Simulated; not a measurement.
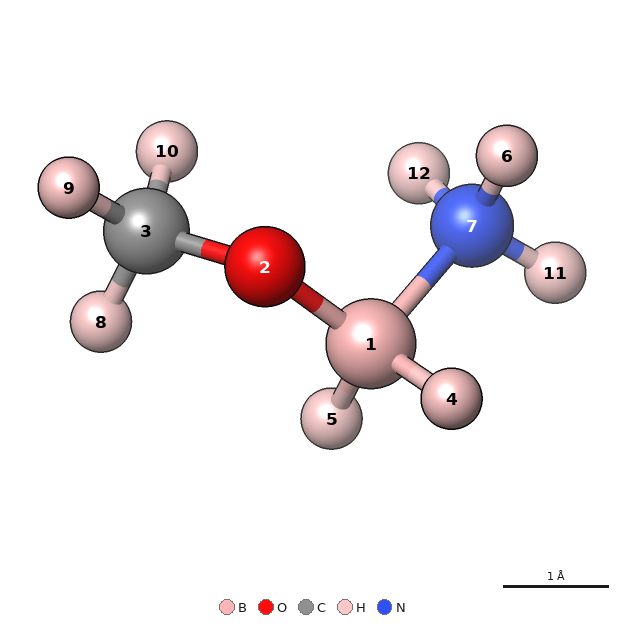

Orthographic view. Atoms fade into the background with distance from the viewer. The computed structure is the end point of a PBE0-D4/def2-TZVP optimisation.

Give the geometry as a Z-matrix, atoms in numerical order, with these reference atoms: 2 to 1; 3 to 2, 1; 4 to 1, 2, 3; 5 to 1, 4, 2; 6 to 1, 4, 5; 7 to 6, 1, 4; 8 to 3, 2, 1; 9 to 3, 8, 2; 10 to 3, 9, 8; 11 to 7, 6, 1; 12 to 7, 11, 6.

```
B  
O    1   1.426
C    2   1.394   1   117.8
H    1   1.214   2   112.6   3  -162.9
H    1   1.221   4   114.6   2  -135.1
H    1   2.232   4    90.3   5  -133.6
N    6   1.015   1    45.7   4   119.7
H    3   1.098   2   111.8   1    50.9
H    3   1.094   8   108.6   2  -120.4
H    3   1.104   9   107.0   8   115.5
H    7   1.015   6   108.8   1  -120.6
H    7   1.015  11   108.5   6   117.6
```

The PBE0-D4/def2-TZVP run behind this (12 atoms in its input) needed 44 s on 4 threads of Arm Neoverse V1. The host was shared with other jobs. The program was a development build.
